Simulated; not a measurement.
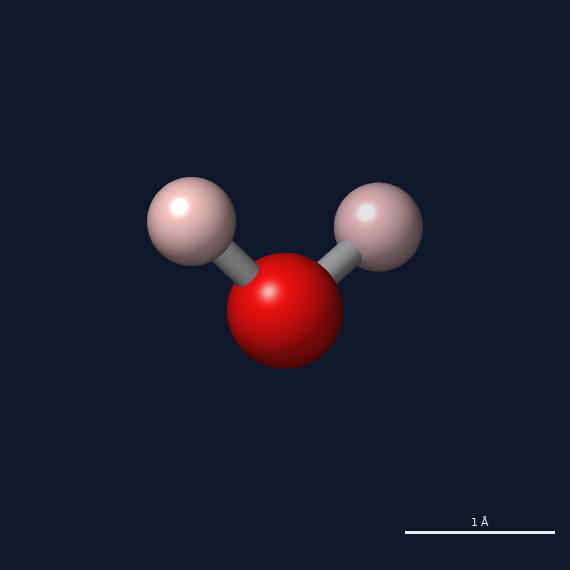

Every bond is drawn as one stick, whatever its order. Colours: hydrogen pink, oxygen red.

The geometry was computed by an optimisation with PBE0-D4/def2-TZVP.

What does the picture show?

It has 3 atoms: 2 hydrogen and 1 oxygen (H₂O). The point group is C2v. Coordination: 1 O bent.

The PBE0-D4/def2-TZVP relaxation behind this (3 atoms in its input) took 0.35 s on 8 threads of Arm Neoverse V2. The host was shared with other jobs. The program was a development build.
